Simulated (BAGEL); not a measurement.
**C3H4FN (SMILES N=C/C=C/F) at HF/6-31G(d) (density fitting with qzvpp-jkfit, spherical functions)**

What is the vertical ionisation energy of C3H4FN at HF/6-31G* (density fitting with qzvpp-jkfit, spherical functions)? 

The calculation is run with BAGEL 1.2.2.

## Step 1: The system as given

The species is C3H4FN (9 atoms), meant as a singlet with charge 0. As SMILES, `N=C/C=C/F`. The shape is that of a GFN2-xTB optimisation. This is one conformer, not always the lowest.

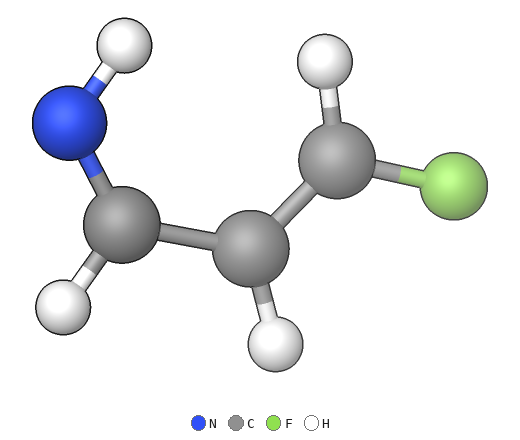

The structure, seen from a chosen angle (nitrogen blue, carbon grey, fluorine green, hydrogen white).

## Step 2: The energy at HF/6-31G(d) (density fitting with qzvpp-jkfit, spherical functions)

Input file calc.json:

```json
{ "bagel": [

{
  "title": "molecule",
  "basis": "6-31gs.json",
  "df_basis": "qzvpp-jkfit",
  "angstrom": "true",
  "geometry": [
    { "atom": "N", "xyz": [       0.832070,       1.271940,      -1.110820 ] },
    { "atom": "C", "xyz": [       0.999220,       0.119140,      -0.634830 ] },
    { "atom": "C", "xyz": [       0.135650,      -0.654420,       0.257200 ] },
    { "atom": "C", "xyz": [      -1.039780,      -0.226390,       0.701810 ] },
    { "atom": "F", "xyz": [      -1.797530,      -0.965290,       1.515470 ] },
    { "atom": "H", "xyz": [      -0.029000,       1.742420,      -0.838500 ] },
    { "atom": "H", "xyz": [       1.919450,      -0.380220,      -0.925430 ] },
    { "atom": "H", "xyz": [       0.489050,      -1.628780,       0.561490 ] },
    { "atom": "H", "xyz": [      -1.509120,       0.721600,       0.473610 ] }
  ]
},

{
  "title": "hf"
},

{
  "title": "print",
  "file": "orbitals.molden",
  "orbitals": "true"
}

]}
```

The basis set 6-31G* is read from a file made from the Basis Set Exchange's data (not shown).

Started as:

```sh
$ BAGEL_NUM_THREADS=1 BAGEL calc.json > calc.out
```

The log of the run:

```text
* using 1 threads per process

  ===============================================================
  ===============================================================

  *** Geometry ***

  { "atom" : "N", "xyz" : [      1.572384,      2.403618,     -2.099146 ] },
  { "atom" : "C", "xyz" : [      1.888252,      0.225142,     -1.199655 ] },
  { "atom" : "C", "xyz" : [      0.256341,     -1.236675,      0.486038 ] },
  { "atom" : "C", "xyz" : [     -1.964899,     -0.427815,      1.326229 ] },
  { "atom" : "F", "xyz" : [     -3.396839,     -1.824134,      2.863823 ] },
  { "atom" : "H", "xyz" : [     -0.054802,      3.292697,     -1.584535 ] },
  { "atom" : "H", "xyz" : [      3.627235,     -0.718512,     -1.748809 ] },
  { "atom" : "H", "xyz" : [      0.924171,     -3.077948,      1.061062 ] },
  { "atom" : "H", "xyz" : [     -2.851823,      1.363626,      0.894993 ] },

  Number of auxiliary basis functions:      451

  Since a DF basis is specified, we compute 2- and 3-index integrals:
    o Being stored without compression. Storage requirement is 0.022 GB

  Number of basis functions:       78
  Number of electrons      :       38

    * METHOD: MOLECULE                             1.37

  *** RHF ***

  === Nuclear Repulsion ===
   154.5846273322

      * DIIS with orbital gradients will be used.

  === RHF iteration (6-31gs.json) ===
      0       -269.51829827          0.02207182           0.29
      1       -269.67379052          0.01427870           0.13
      2       -269.75459591          0.00222549           0.12
      3       -269.75778344          0.00083220           0.24
      4       -269.75821841          0.00029413           0.12
      5       -269.75831833          0.00013330           0.23
      6       -269.75834187          0.00005930           0.19
      7       -269.75834701          0.00001705           0.23
      8       -269.75834731          0.00000697           0.31
      9       -269.75834733          0.00000295           0.20
     10       -269.75834734          0.00000094           0.26
     11       -269.75834734          0.00000029           0.20
     12       -269.75834734          0.00000009           0.32
     13       -269.75834734          0.00000003           0.18
     14       -269.75834734          0.00000001           0.26
     15       -269.75834734          0.00000000           0.17
    * SCF iteration converged.

    * Permanent dipole moment:
           (    0.307295,     0.243524,    -0.297043) a.u.

    * METHOD: HF                                   4.33

    * METHOD: PRINT                                0.03

  ===============================================================
```

Wall time 6.9 s (1 thread of Intel Xeon at 2.50GHz (Skylake/Cascade Lake), shared host).

## Step 3: The doublet cation, same level

Input file hf.json:

```json
{ "bagel" : [

{
  "title" : "molecule",
  "basis" : "6-31gs.json",
  "df_basis" : "qzvpp-jkfit",
  "angstrom" : true,
  "geometry" : [
    { "atom" : "N", "xyz" : [       0.832070,       1.271940,      -1.110820 ] },
    { "atom" : "C", "xyz" : [       0.999220,       0.119140,      -0.634830 ] },
    { "atom" : "C", "xyz" : [       0.135650,      -0.654420,       0.257200 ] },
    { "atom" : "C", "xyz" : [      -1.039780,      -0.226390,       0.701810 ] },
    { "atom" : "F", "xyz" : [      -1.797530,      -0.965290,       1.515470 ] },
    { "atom" : "H", "xyz" : [      -0.029000,       1.742420,      -0.838500 ] },
    { "atom" : "H", "xyz" : [       1.919450,      -0.380220,      -0.925430 ] },
    { "atom" : "H", "xyz" : [       0.489050,      -1.628780,       0.561490 ] },
    { "atom" : "H", "xyz" : [      -1.509120,       0.721600,       0.473610 ] }
  ]
},

{
  "title" : "uhf",
  "charge" : 1,
  "nopen" : 1
},

{
  "title" : "print",
  "file" : "orbitals.molden",
  "orbitals" : true
}

]}
```

The basis set 6-31G* is read from a file made from the Basis Set Exchange's data (not shown).

Started as:

```sh
$ BAGEL_NUM_THREADS=1 BAGEL hf.json > hf.out
```

The log of the run:

```text
* using 1 threads per process

  ===============================================================
  ===============================================================

  *** Geometry ***

  { "atom" : "N", "xyz" : [      1.572384,      2.403618,     -2.099146 ] },
  { "atom" : "C", "xyz" : [      1.888252,      0.225142,     -1.199655 ] },
  { "atom" : "C", "xyz" : [      0.256341,     -1.236675,      0.486038 ] },
  { "atom" : "C", "xyz" : [     -1.964899,     -0.427815,      1.326229 ] },
  { "atom" : "F", "xyz" : [     -3.396839,     -1.824134,      2.863823 ] },
  { "atom" : "H", "xyz" : [     -0.054802,      3.292697,     -1.584535 ] },
  { "atom" : "H", "xyz" : [      3.627235,     -0.718512,     -1.748809 ] },
  { "atom" : "H", "xyz" : [      0.924171,     -3.077948,      1.061062 ] },
  { "atom" : "H", "xyz" : [     -2.851823,      1.363626,      0.894993 ] },

  Number of auxiliary basis functions:      451

  Since a DF basis is specified, we compute 2- and 3-index integrals:
    o Being stored without compression. Storage requirement is 0.022 GB

  Number of basis functions:       78
  Number of electrons      :       38

    * METHOD: MOLECULE                             1.85

  *** Open-shell HF ***

  === Nuclear Repulsion ===
   154.5846273322

      * DIIS with orbital gradients will be used.

  === UHF iteration (6-31gs.json) ===
      0       -269.16311930          0.04699636           0.49
      1       -269.30240509          0.03521789           0.56
      2       -269.36088632          0.02598862           0.86
      3       -269.42991309          0.00181695           0.43
      4       -269.43277186          0.00097258           0.57
      5       -269.43421459          0.00057548           0.77
      6       -269.43578361          0.00049695           0.50
      7       -269.43685623          0.00044174           0.59
      8       -269.43817594          0.00030922           0.44
      9       -269.43873104          0.00010035           0.36
     10       -269.43873530          0.00005312           0.47
     11       -269.43873814          0.00003772           0.68
     12       -269.43874064          0.00002025           0.58
     13       -269.43874238          0.00000971           0.41
     14       -269.43874257          0.00000513           0.43
     15       -269.43874261          0.00000333           0.54
     16       -269.43874263          0.00000210           0.55
     17       -269.43874264          0.00000106           0.56
     18       -269.43874265          0.00000060           0.42
     19       -269.43874265          0.00000035           0.32
     20       -269.43874265          0.00000027           0.56
     21       -269.43874265          0.00000024           0.48
     22       -269.43874265          0.00000021           0.56
     23       -269.43874265          0.00000015           0.61
     24       -269.43874265          0.00000009           0.27
     25       -269.43874265          0.00000006           0.60
     26       -269.43874265          0.00000003           0.71
     27       -269.43874265          0.00000001           0.59
     28       -269.43874265          0.00000001           0.35
    * SCF iteration converged.

    * S^2 (UHF) is 0.9478

    * Permanent dipole moment:
           (    0.093953,     0.060152,    -0.080248) a.u.

    * METHOD: UHF                                 16.24

    * METHOD: PRINT                                0.04

  ===============================================================
```

Run time: 19 s. Hardware: 1 thread of Intel Xeon at 2.50GHz (Skylake/Cascade Lake), shared host.

## Step 4: Results

At HF/6-31G* (density fitting with qzvpp-jkfit, spherical functions):

```
                                          quantity          value
                      singlet C3H4FN: total energy  -269.75835 Eh
                     singlet C3H4FN: dipole moment         1.25 D
                       singlet C3H4FN: HOMO energy      -10.05 eV
                       singlet C3H4FN: LUMO energy        2.75 eV
                     singlet C3H4FN: HOMO–LUMO gap       12.80 eV
                      doublet cation: total energy  -269.43874 Eh
                              doublet cation: ⟨S²⟩          0.948
vertical ionisation energy (to the doublet cation)       8.697 eV
```

Removing an electron at fixed nuclei costs 8.70 eV (201 kcal/mol). −ε(HOMO) before ionisation, 10.05 eV, is 1.35 eV above this ionisation energy. ⟨S²⟩ (doublet cation) is 0.95 where a pure doublet has 0.75: the reference is spin-contaminated.
